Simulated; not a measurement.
**1T-CdF2 monolayer in a perpendicular field**

Aim: how the 1T-CdF2 monolayer screens a field along its normal, and what the field does to its bands. A positive field points along +c.

Calculated with an electronic-structure code; plane-wave DFT, PBE-D4, built-in PAW, in the first sound run; inputs show where later runs differ.

### 1. Starting point

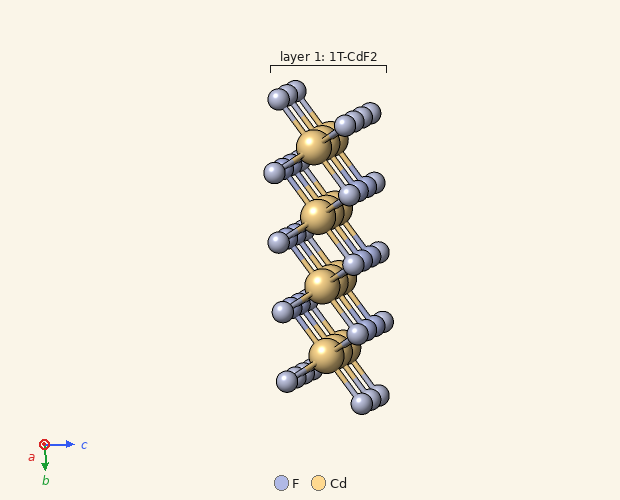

The cell as given, from the side, with the c axis across the page (fluorine light blue, cadmium orange). 2×3×1 cells are drawn. Some periodic images of atoms are drawn too.

The cell holds 3 atoms: 2 F and 1 Cd. Its edges and angles: a = 2.723 Å, b = 2.723 Å, c = 20.334 Å, α = 90.0°, β = 90.0°, γ = 120.0°. Vacuum lies along c.

### 2. Relaxing the slab

The starting cell is a guess, so the in-plane lattice and the atoms are relaxed first, with the slab cut off from its images along the normal. The program lengthens the vector along the normal by itself, so c and the volume that it reports differ from the typed ones.

Input file input.yaml:

```yaml
crystal:
  lattice:
    - [2.723288, 0.0, 0.0]
    - [-1.361644, 2.3584365898, 0.0]
    - [0.0, 0.0, 20.3338078953]
  atoms:
    - { symbol: F, position: [0.6666666667, 0.3333333333, 0.4426126206] }
    - { symbol: Cd, position: [0.0, 0.0, 0.5] }
    - { symbol: F, position: [0.3333333333, 0.6666666667, 0.5573873794] }
  periodic: [true, true, false]
kpoints:
  mp_grid: { grid: [12, 12, 1] }
hamiltonian:
  xc: pbe
  dispersion: d4
scf:
  occupations: { method: fermi_dirac, width: 0.05 }
  convergence: { dr2_threshold: 1.0e-09 }
relax:
  f_tol: 0.004
  max_steps: 90
  cell: {}
output:
  write_potential: true
  write_density: true
  volumetric_format: npy
```

Command:

```bash
dft run input.yaml --threads 2 --pin off --max-ram 3072MiB --backend cpu --events-out ev --progress --plain --runs-dir out
```

Numbers of over 12 decimals in the logs are rounded to 6 here.

What it wrote:

```text
Warning: crystal.periodic: the lattice vector that does not repeat stood 0.000° off the slab's normal, 20.334 Å along it as the deck builds it. The run solves the slab on a vector along the normal, 28.468 Å long, with every atom where it was (on the deck's vector they left 18.00 Å outside them, and the widest stretch free of ions among them is 1.17 Å). A fractional position that the run reports is one of the run's ce [...]
Warning: relax.cell: scf.convergence.dr2_threshold = 1e-9 eV is looser than the 1.97209074521e-10 eV advised for a relaxation that steers and ends on the stress (1e-10 eV for each atom of the cell: 3, times the square of relax.cell.stress_2d_tol = 0.05 N/m over 12.3 Å (the atoms' height at the walk's start and 5 Å past either face), 4.054e-2 GPa, over a crystal's default 0.05). What an SCF threshold leaves in a stress goes as its square root, and in the free energy as the threshold itself, and one threshold admits the most on a small cell: [figures from the program's tests cut] Set scf.convergence.dr2_threshold to 1.97209074521e-10 eV or tighter. [rest of the remark cut]
crystal.periodic: the lattice vector that does not repeat stood 0.000° off the slab's normal, 20.334 Å along it as the deck builds it. The run solves the slab on a vector along the normal, 28.468 Å long, with every atom where it was (on the deck's vector they left 18.00 Å outside them, and the widest stretch free of ions among them is 1.17 Å). A fractional position that the run reports is one of the run's cell, which [...]
Engine: dft, aarch64-unknown-linux-gnu
Pseudopotentials: kind: paw
Pseudopotential: F, paw, valence charge 7, recommended cutoff 420 eV (normal), F.paw
Pseudopotential: Cd, paw, valence charge 20, recommended cutoff 420 eV (normal), Cd.paw
Functional definition: PBE
  parameter kappa = 0.804
  parameter beta = 0.066725
  exchange = pbe_x(kappa = kappa, mu = beta*pi^2/3)
  correlation = pbe_c(beta = beta)
Crystal: 3 atoms, lattice volume = 182.839 Å³
Basis set: ecut = 420 eV, 3605 PW (Γ), exchange–correlation on 40×40×384 points (8 copies of the dense FFT grid, shifted against one another)
Bands: 21, of which v1, the nominal top of the filled ones, is band 17 counted from 1 (16 counted from 0)
Symmetry: 12 space group operations
Space group: P-3m1 (ITA 164), of the structure as read, at distance tolerance 5.7e-5 Å
k-points: 19 of 144
Non-local potential: F, projectors of the file, l = 0: 2, l = 1: 2, l = 2: 1
Non-local potential: Cd, projectors of the file, l = 0: 3, l = 1: 2, l = 2: 2, l = 3: 1
PAW form: soft (Blöchl's): semilocal exchange-correlation on the pseudo side does not see the compensation charge
PAW one-centre angular grid: F, 110 points (default); XC on 64 Gauss nodes
PAW one-centre angular grid: Cd, 590 points (default); XC on 64 Gauss nodes
Initial density: superposition of atomic densities (neutral atoms: chi_scale 0, normalization atom), corrected by the library's trained network
Initial wavefunctions: pseudopotential atomic-orbital guess
Functional: x = pbe(κ = 0.804, μ = 0.219515), c = pbe(β = 0.066725)
SCF iter   1: F=—  HF=-9867.530446 eV  |F-HF|=—  |Δ(HF+E_count)|=         —  Δρ=3.91e-3  dr2=3.21e-2  ethr=1.77e-3  ⟨swp⟩=12.7  Hψ=3409  notcnv=0
preconditioner: auto → Resta (q_TF=auto, 2.061 Å⁻¹)  ε∞=1.6  [insulator: Δε(μ)=4.391 eV  Ē_g=17.548 eV  σ=0.050 eV  W_gap=1.00  n_scr=18 (ndim 8)  ℏωp=14.0 eV  f_vac=0.820  D(μ)=0.00/eV (n_scr^D=0)  ε∞_Penn≈1.6  vacuum switching on, ρ_ref=2.2e-2 e/Å³]
SCF iter   2: F=—  HF=-9867.519773 eV  |F-HF|=—  |Δ(HF+E_count)|=   1.07e-2  Δρ=1.86e-3  dr2=4.61e-3  ethr=9.43e-5  ⟨swp⟩=4.8  Hψ=1194  notcnv=0  defer=1
SCF iter   3: F=—  HF=-9867.518183 eV  |F-HF|=—  |Δ(HF+E_count)|=   1.59e-3  Δρ=5.29e-4  dr2=8.86e-4  ethr=1.35e-5  ⟨swp⟩=3.8  Hψ=1014  notcnv=0
SCF iter   4: F=—  HF=-9867.518066 eV  |F-HF|=—  |Δ(HF+E_count)|=   1.18e-4  Δρ=1.78e-4  dr2=1.18e-4  ethr=2.60e-6  ⟨swp⟩=3.9  Hψ=741  notcnv=0
SCF iter   5: F=—  HF=-9867.518192 eV  |F-HF|=—  |Δ(HF+E_count)|=   1.27e-4  Δρ=3.26e-5  dr2=3.90e-6  ethr=3.48e-7  ⟨swp⟩=4.1  Hψ=1060  notcnv=0
SCF iter   6: F=—  HF=-9867.518081 eV  |F-HF|=—  |Δ(HF+E_count)|=   1.11e-4  Δρ=6.92e-6  dr2=7.89e-8  ethr=1.15e-8  ⟨swp⟩=4.4  Hψ=1136  notcnv=0
SCF iter   7: F=—  HF=-9867.518174 eV  |F-HF|=—  |Δ(HF+E_count)|=   9.26e-5  Δρ=2.38e-6  dr2=9.42e-9  ethr=2.32e-10  ⟨swp⟩=3.4  Hψ=1050  notcnv=0
SCF iter   8: F=-9867.518174 eV  HF=-9867.518174 eV  |F-HF|=1.09e-11  |Δ(HF+E_count)|=   2.64e-9  Δρ=9.42e-7  dr2=8.53e-10  ethr=2.94e-12  ⟨swp⟩=10.3  Hψ=3672  notcnv=0
SCF 1 converged in 8 iterations: F = -9867.518174 eV  dr2 = 8.53e-10
  greatest PAW one-centre occupation: 1.002 electrons in one spin orbital (limit 2), on the Cd atom at site 1 (counted from 0), in its partial waves of l = 1
relax step   1: F+E_penalty+E_count = -9867.51817375 eV  Δ(F+E_penalty+E_count) = +0.000e0 eV  max|allowed force component| = 7.120e0 eV/Å  Δτ_max = 0.0000 Å  P = +59.715 N/m  Ω = 182.839 Å³  fix = [c, alpha, beta]  reactions: c +0.000 N/m  (8 SCF iters, accepted)
Crystal: 3 atoms, lattice volume = 200.684 Å³
Basis set: ecut = 420 eV, 3947 PW (Γ), exchange–correlation on 40×40×384 points (8 copies of the dense FFT grid, shifted against one another)
Initial density: handed on by an earlier stage of this run
Initial wavefunctions: those handed on with the density
iter 1 solved again at ethr=7.77e-4 eV; its pass at ethr=3.10e-3 eV (dr2=2.64e-1 eV) is discarded
SCF iter   1: F=—  HF=-9870.348557 eV  |F-HF|=—  |Δ(HF+E_count)|=         —  Δρ=1.40e-2  dr2=2.64e-1  ethr=7.77e-4  ⟨swp⟩=1.8  Hψ=3305  notcnv=0
preconditioner: auto → Resta (q_TF=auto, 2.029 Å⁻¹)  ε∞=1.7  [insulator: Δε(μ)=3.900 eV  Ē_g=16.416 eV  σ=0.050 eV  W_gap=1.00  n_scr=18 (ndim 8)  ℏωp=13.4 eV  f_vac=0.820  D(μ)=0.00/eV (n_scr^D=0)  ε∞_Penn≈1.7  vacuum switching on, ρ_ref=2.0e-2 e/Å³]
SCF iter   2: F=—  HF=-9870.249020 eV  |F-HF|=—  |Δ(HF+E_count)|=   9.95e-2  Δρ=3.29e-3  dr2=1.91e-2  ethr=7.77e-4  ⟨swp⟩=4.0  Hψ=850  notcnv=0
SCF iter   3: F=—  HF=-9870.243257 eV  |F-HF|=—  |Δ(HF+E_count)|=   5.76e-3  Δρ=1.47e-3  dr2=2.66e-3  ethr=5.60e-5  ⟨swp⟩=4.3  Hψ=1089  notcnv=0
SCF iter   4: F=—  HF=-9870.242866 eV  |F-HF|=—  |Δ(HF+E_count)|=   3.91e-4  Δρ=4.72e-4  dr2=1.94e-4  ethr=7.82e-6  ⟨swp⟩=3.1  Hψ=882  notcnv=0
SCF iter   5: F=—  HF=-9870.242995 eV  |F-HF|=—  |Δ(HF+E_count)|=   1.29e-4  Δρ=1.45e-4  dr2=2.31e-5  ethr=5.71e-7  ⟨swp⟩=3.6  Hψ=927  notcnv=0
SCF iter   6: F=—  HF=-9870.243012 eV  |F-HF|=—  |Δ(HF+E_count)|=   1.67e-5  Δρ=1.71e-5  dr2=2.29e-7  ethr=6.81e-8  ⟨swp⟩=3.2  Hψ=840  notcnv=0
[...]
relax step  13: F+E_penalty+E_count = -9872.21196923 eV  Δ(F+E_penalty+E_count) = -1.067e-1 eV  max|allowed force component| = 5.006e-3 eV/Å  Δτ_max = 0.0000 Å  P = +1.567 N/m  Ω = 292.287 Å³  fix = [c, alpha, beta]  reactions: c +0.000 N/m  stress off target by 1.57e0 N/m on what of the cell is left free  SCF on the basis re-selected at this cell (its energy is not comparable with the rows above)  (7 SCF iters)
relax step  14: F+E_penalty+E_count = -9872.22651786 eV  Δ(F+E_penalty+E_count) = -1.455e-2 eV  max|allowed force component| = 5.721e-3 eV/Å  Δτ_max = 0.0291 Å  P = +0.661 N/m  Ω = 300.234 Å³  energy of the carried Pulay correction = -4.838e-3 eV  fix = [c, alpha, beta]  reactions: c +0.000 N/m  (7 SCF iters, accepted)
relax step  15: F+E_penalty+E_count = -9872.22606377 eV  Δ(F+E_penalty+E_count) = +4.541e-4 eV  max|allowed force component| = 2.173e-3 eV/Å  Δτ_max = 0.0266 Å  P = -0.058 N/m  Ω = 307.165 Å³  energy of the carried Pulay correction = -1.006e-2 eV  fix = [c, alpha, beta]  reactions: c -0.000 N/m  (8 SCF iters, accepted)
relax step  16: F+E_penalty+E_count = -9872.22649065 eV  Δ(F+E_penalty+E_count) = -4.269e-4 eV  max|allowed force component| = 3.190e-4 eV/Å  Δτ_max = 0.0015 Å  P = -0.001 N/m  Ω = 306.681 Å³  energy of the carried Pulay correction = -9.663e-3 eV  fix = [c, alpha, beta]  reactions: c -0.000 N/m  (5 SCF iters, accepted)
relax step  17: F+E_penalty+E_count = -9872.23724770 eV  Δ(F+E_penalty+E_count) = -1.076e-2 eV  max|allowed force component| = 8.175e-4 eV/Å  Δτ_max = 0.0000 Å  P = +0.081 N/m  Ω = 306.681 Å³  fix = [c, alpha, beta]  reactions: c +0.000 N/m  stress off target by 8.13e-2 N/m on what of the cell is left free  SCF on the basis re-selected at this cell (its energy is not comparable with the rows above)  (6 SCF iters)
relax step  18: F+E_penalty+E_count = -9872.23692536 eV  Δ(F+E_penalty+E_count) = +3.223e-4 eV  max|allowed force component| = 2.000e-4 eV/Å  Δτ_max = 0.0026 Å  P = +0.003 N/m  Ω = 307.432 Å³  energy of the carried Pulay correction = -3.899e-4 eV  fix = [c, alpha, beta]  reactions: c +0.000 N/m  (7 SCF iters, accepted)
iter 1 solved again at ethr=6.14e-7 eV; its pass at ethr=3.10e-3 eV (dr2=2.09e-4 eV) is discarded
SCF iter   1: F=—  HF=-9872.237210 eV  |F-HF|=—  |Δ(HF+E_count)|=         —  Δρ=1.27e-5  dr2=5.43e-8  ethr=6.14e-7  ⟨swp⟩=4.3  Hψ=4082  notcnv=0
eigensolver tolerance schedule: the retry pair's looser diagonalisation over-reported the residual by 3839.28 of it (diagonalisation noise at 3.17 of the residual, at the tolerance the schedule requests for it); recorded, not acted on — ethr = c·dr2/N_el stays at c = 1.0e-1
preconditioner: auto → none  [insulator: Δε(μ)=3.885 eV  Ē_g=14.565 eV  σ=0.050 eV  W_gap=1.00  n_scr=16 (ndim 8)  ℏωp=10.8 eV  f_vac=0.838  D(μ)=0.00/eV (n_scr^D=0)  ε∞_Penn≈1.5]
SCF iter   2: F=—  HF=-9872.237322 eV  |F-HF|=—  |Δ(HF+E_count)|=   1.12e-4  Δρ=5.82e-6  dr2=2.10e-8  ethr=1.60e-10  ⟨swp⟩=4.2  Hψ=1207  notcnv=0
SCF iter   3: F=—  HF=-9872.237344 eV  |F-HF|=—  |Δ(HF+E_count)|=   2.18e-5  Δρ=3.13e-6  dr2=5.72e-9  ethr=6.18e-11  ⟨swp⟩=3.4  Hψ=742  notcnv=0
iter 4 met the thresholds in force, and the SCF goes on: an eigenvalue changes by 4.64 meV, over its tolerance of 1.02 meV (output.eigenvalues, Limitations)
SCF iter   4: F=-9872.237355 eV  HF=-9872.237355 eV  |F-HF|=3.42e-7  |Δ(HF+E_count)|=   1.07e-5  Δρ=3.23e-7  dr2=9.26e-11  ethr=2.94e-12  ⟨swp⟩=15.3  Hψ=3594  notcnv=0
iter 5 met the thresholds in force, and the SCF goes on: an eigenvalue changes by 7.93 meV, over its tolerance of 1.01 meV (output.eigenvalues, Limitations)
SCF iter   5: F=-9872.237355 eV  HF=-9872.237355 eV  |F-HF|=9.82e-8  |Δ(HF+E_count)|=   2.44e-7  Δρ=7.95e-8  dr2=4.45e-12  ethr=1.00e-12  ⟨swp⟩=9.1  Hψ=2467  notcnv=0
Mixer restart at iter 5: flushing history
SCF iter   6: F=-9872.237355 eV  HF=-9872.237355 eV  |F-HF|=3.64e-12  |Δ(HF+E_count)|=   9.81e-8  Δρ=2.00e-8  dr2=1.22e-12  ethr=1.00e-12  ⟨swp⟩=8.5  Hψ=2326  notcnv=0
SCF 19 converged in 6 iterations: F = -9872.237355 eV  dr2 = 1.22e-12
relax step  19: F+E_penalty+E_count = -9872.23735535 eV  Δ(F+E_penalty+E_count) = -4.300e-4 eV  max|allowed force component| = 1.537e-4 eV/Å  Δτ_max = 0.0000 Å  P = +0.006 N/m  Ω = 307.432 Å³  fix = [c, alpha, beta]  reactions: c +0.000 N/m  stress off target by 5.65e-3 N/m on what of the cell is left free  SCF on the basis re-selected at this cell (its energy is not comparable with the rows above)  (6 SCF iters)
basis re-selected at this cell: Δ(F+E_penalty+E_count) = -4.300e-4 eV, ΔP = +0.003 N/m vs the last step (what re-selecting the basis moved, of the pressure what is left beyond the Pulay correction that the steps carried, after the strain that the cell walked since its last selection, with what the two solves' SCF thresholds leave and, on support functions, any second-order correction that the steps lacked; it is no m [...]
WARN: The output density's exchange-correlation potential varies sharply where the density is thin. Do not read a vacuum level from v_tot or v_xc, or from such a field of the output density. On a cell that repeats whose density bears no net charge and no dipole along the vacuum's axis use v_es (v_loc + v_h of the components); under efield.dipole_correction with no amplitude use v_es + v_field, which holds any externa [...]
SCF converged after 6 iterations
an eigenvalue changed by more than its tolerance at an iteration that met the thresholds in force, so the SCF went on 2 times, its first undamped step at iteration 5: the last check found none over its tolerance
Free energy (F): -9872.237355 eV
Harris-Foulkes:  -9872.237355 eV  (|F-HF|=3.64e-12)
Internal energy: -9872.237355 eV  (E = F + TS)
E sigma→0 (E₀):  -9872.237355 eV
Fermi energy:    -6.786805 eV
--- Per-component energies (eV) ---
  E_band       = -995.926959
  E_kinetic    = 916.628547
  E_local      = -64575.313276  (includes V_loc(G=0)·N_el)
  E_nonlocal   = 183.661826
  E_hartree    = 31790.054202
  E_xc         = -334.672228
  E_vxc        = -423.887698  (∫ρ·V_xc dr)
  E_paw        = -4487.279153  (= ΣΔE_a)
  E_vpaw       = -677.128809  (= ΣTr[D̂ρ^β])
  E_aug_tail   = 0.004135  (compensation charges beyond the density's cutoff)
  E_ewald      = 26634.961172
  E_disp       = -0.282578  (pairwise vdW)
  E_smearing   = -0.000000  (= −TS)
  E_closure    = 0.000000  (closes the sum)
  Σ components = -9872.237355   (vs F -9872.237355, Δ=0.00e0)
--- Forces (eV/Å), atoms counted from 1 ---
  atom   1  F      0.00000000    -0.00000000     0.00015365
  atom   2  Cd    -0.00000000    -0.00000000     0.00000000
  atom   3  F     -0.00000000     0.00000000    -0.00015365
  max |Σ_I F_I| component: 2.71e-20 eV/Å
--- 2D stress c σ (N/m, compression-positive) ---
        0.005648       0.000000       0.000000
        0.000000       0.005648      -0.000000
        0.000000      -0.000000       0.000000
  P = ½ c Tr σ = 0.0056 N/m
--- Band table (eV; the first three rows and the last of 19) ---
  k-point 0: bands = [... 13 lower, -9.9941, -9.6524, -8.8109, -8.8109, -4.9262, -1.5261 (-1.5261°), -0.0997, 0.1857]
  k-point 1: bands = [... 13 lower, -9.9653, -9.6228, -8.9071, -8.8278, -4.7300, -1.3878 (-1.3878°), 0.0048, 0.3017]
  k-point 2: bands = [... 13 lower, -10.0068, -9.5514, -9.1425, -8.8604, -4.1941, -1.0010 (-1.0010°), 0.3157, 0.6465]
  k-point 18: bands = [... 13 lower, -10.5695, -10.3206, -9.0859, -9.0859, -0.9354, 2.1722, 2.2985, 2.2985]
  ° read free of the cell's end (the report's vacuum.weakly_bound_levels)
--- Relaxed structure (15 steps of the walk, 15 accepted, 4 SCFs on fresh bases) ---
  F+E_penalty+E_count = -9872.23735535 eV   max|allowed force component| = 1.537e-4 eV/Å   (the final SCF, on the basis selected at the relaxed cell)
  cell:  # Å, volume = 307.4319 Å³
    - [3.531292, 0.0, 0]
    - [-1.765646, 3.058188, 0]
    - [0, 0, 28.467616]
  atoms:
    - { symbol: F, position: [0.666667, 0.333333, 0.321828] }
    - { symbol: Cd, position: [0, 0, 0.357139] }
    - { symbol: F, position: [0.333333, 0.666667, 0.392451] }
```

The job ended after 69 s (2 threads of Arm Neoverse V2, shared host; peak memory 0.52 GiB).

Step by step:

| step | energy less that of the first step (eV) | largest force component (eV/Å) | volume (Å³) |
| --- | --- | --- | --- |
| 1 | 0.0000 | 7.1204 | 182.84 |
| 2 | -2.7249 | 2.2907 | 200.68 |
| 3 | -3.5449 | 0.7531 | 220.07 |
| 4 | -3.8222 | 0.0969 | 240.06 |
| 5 | -3.8297 | 0.0061 | 245.62 |
| 6 | -3.8303 | 0.0029 | 244.92 |
| 7* | -4.2383 | 0.0248 | 244.92 |
| 8 | -4.4695 | 0.0684 | 263.37 |
| 9 | -4.5870 | 0.0290 | 285.20 |
| 10 | -4.5849 | 0.0133 | 293.66 |
| 11 | -4.5872 | 0.0083 | 292.27 |
| 12 | -4.5871 | 0.0006 | 292.29 |
| 13* | -4.6938 | 0.0050 | 292.29 |
| 14 | -4.7083 | 0.0057 | 300.23 |
| 15 | -4.7079 | 0.0022 | 307.17 |
| 16 | -4.7083 | 0.0003 | 306.68 |
| 17* | -4.7191 | 0.0008 | 306.68 |
| 18 | -4.7188 | 0.0002 | 307.43 |
| 19* | -4.7192 | 0.0002 | 307.43 |

Relaxation steps marked * repeat the geometry before them on a plane-wave basis chosen anew for their cell, so energy and pressure can jump there.

The run keeps the 12 symmetry operations that it works with, so distortions that break them were not tested.

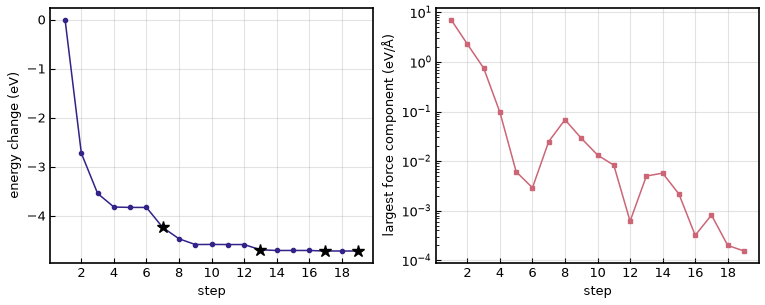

Energy and largest force along the relaxation. Stars mark steps on a basis chosen anew.

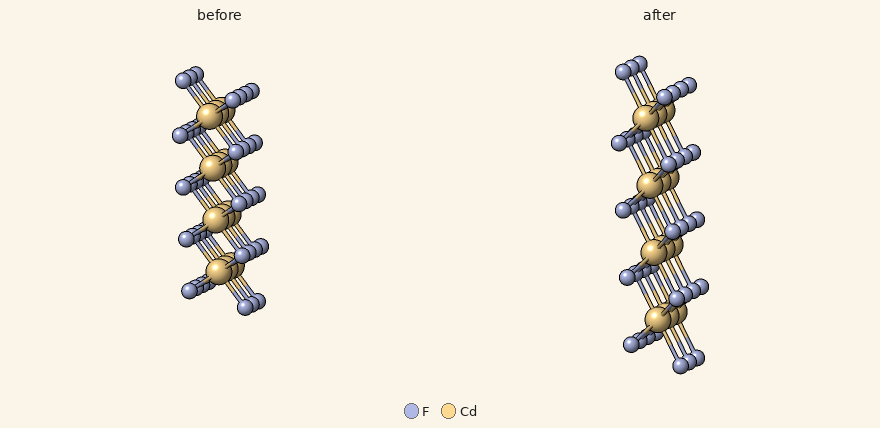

The structure before and after the relaxation, drawn at the same scale.

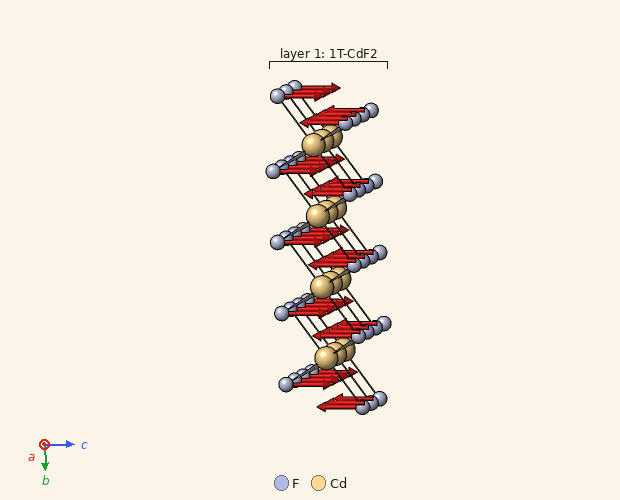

Displacements in the relaxation, exaggerated, measured against the changing cell; the longest in the cell stands for 0.16 Å. 2×3×1 cells are drawn. Some periodic images of atoms are drawn too.

| cell as run | before | after | change |
| --- | --- | --- | --- |
| a (Å) | 2.723 | 3.531 | +29.7 % |
| b (Å) | 2.723 | 3.531 | +29.7 % |

The atoms that moved most (Å, along periodic axes as changes of fractional coordinates times the final cell, across vacuum about the mean position):

| atom | dx | dy | dz | length |
| --- | --- | --- | --- | --- |
| F3 | 0.000 | 0.000 | -0.162 | 0.162 |
| F1 | 0.000 | 0.000 | 0.162 | 0.162 |

The relaxed structure:

```cif
data_structure
_symmetry_space_group_name_H-M 'P 1'
_symmetry_Int_Tables_number 1
_cell_length_a 3.5313
_cell_length_b 3.5313
_cell_length_c 28.4676
_cell_angle_alpha 90.000
_cell_angle_beta 90.000
_cell_angle_gamma 120.000
_cell_volume 307.43
loop_
_atom_site_label
_atom_site_type_symbol
_atom_site_fract_x
_atom_site_fract_y
_atom_site_fract_z
_atom_site_occupancy
F1 F 0.66667 0.33333 0.32183 1
Cd2 Cd 0.00000 0.00000 0.35714 1
F3 F 0.33333 0.66667 0.39245 1
```

Numbers from this step:

| Item | Value |
| --- | --- |
| gap on the k-mesh | 3.885 eV |

The lattice constant a goes from 2.723 to 3.531 Å.

[end of part 1 of 4]

[Logs are printed without paths, hosts, clocks, repeated set-up lines and the standing remarks that a program may print on its own settings, such as how far it seeks lower states.]

[Hosts, paths, dates, database ids (printed as entryN), source tags and the programs' standing remarks are cut or masked in the printed files.]

[Maps of the electrostatic potential energy from the program leave out the sawtooth potential of an applied field or a dipole correction, so their vacuum need not be flat; planar profiles and work functions include it.]
